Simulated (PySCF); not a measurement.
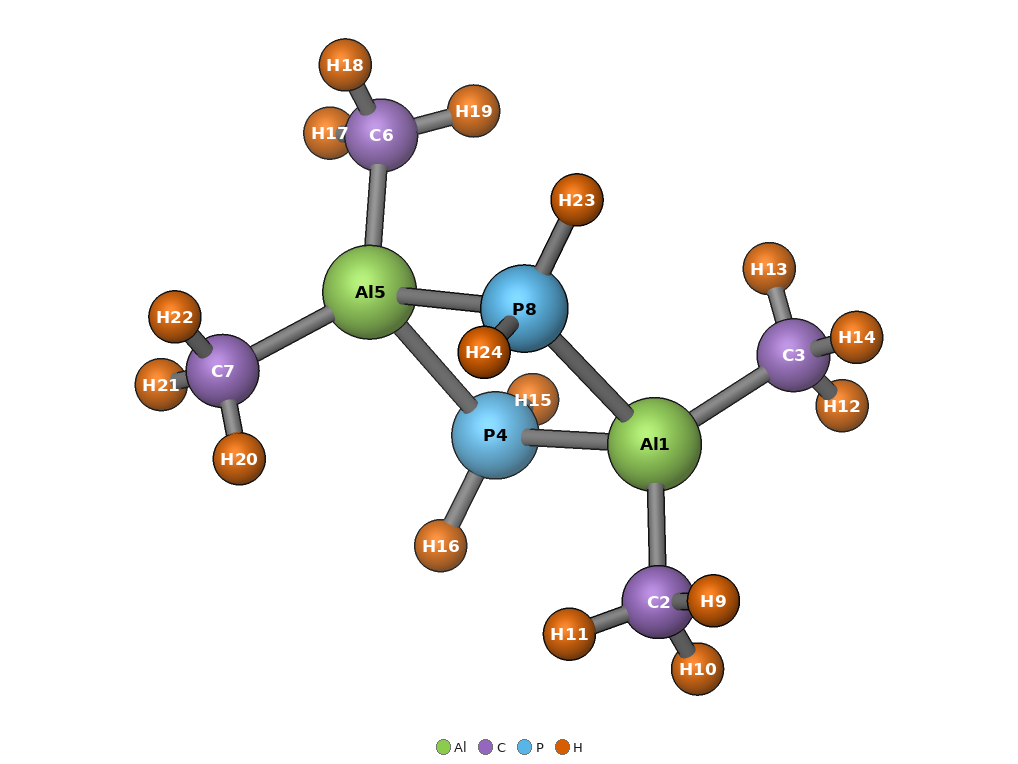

The computed structure is the end point of a PBE0-D3(BJ)/def2-SVP optimisation. No frequency run is at hand to confirm it as a minimum. Properties computed with delta-SCF UKS SCAN, pcX-2 on the ionised atom (unc-x2c-TZVPall on a metal), pcseg-1 elsewhere, spin-free X2C (PySCF 2.14.0).

Give the core-electron binding energies (to vacuum; p and d levels without spin–orbit splitting) of Al1 1s, Al1 2p, C2 1s, P4 1s, P4 2p.

| atom | level | binding energy (eV) |
| --- | --- | --- |
| Al1 | 1s | 1565.3 |
| Al1 | 2p | 79.2 |
| C2 | 1s | 289.2 |
| P4 | 1s | 2149.5 |
| P4 | 2p | 136.3 |

Cost: the PySCF run behind this (24 atoms in its input) needed 38 s of wall time on 2 threads of AMD EPYC 9R45, with a peak memory of 1.3 GiB. The host was shared with other jobs.
